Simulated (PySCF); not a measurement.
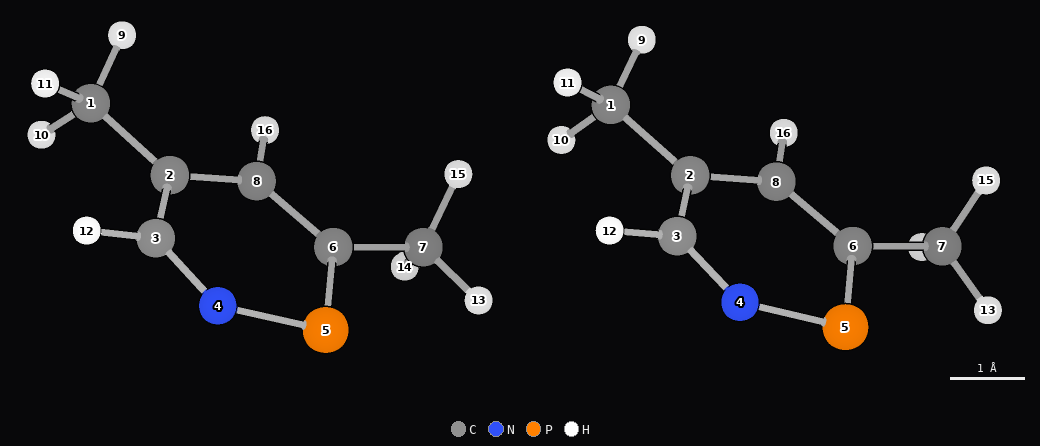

Two geometries of C$_{6}$H$_{8}$NP, drawn at one scale. One is the start of a relaxation, the other its converged end. Style: ball-and-stick. Shown from a free direction.

The calculation used PBE0-D3(BJ)/def2-SVP geometry optimisation, gas phase (PySCF). 

Which one is relaxed?

The left one is the relaxed one. The start comes from GFN2-xTB. The atom that moves furthest after the best rigid fit is H14 (0.27 Å). By element the largest moves are H 0.27 Å, P 0.06 Å, N 0.06 Å, C 0.03 Å. Near-neighbour distances that change, for instance: N4–P5 1.611 → 1.650 Å, C2–C3 1.390 → 1.409 Å, C6–C8 1.383 → 1.399 Å, P5–C6 1.761 → 1.746 Å. Over 8 geometry steps the energy falls by 0.069 eV. The run took 81 s on 1 thread of Arm Neoverse V2, on a shared host.
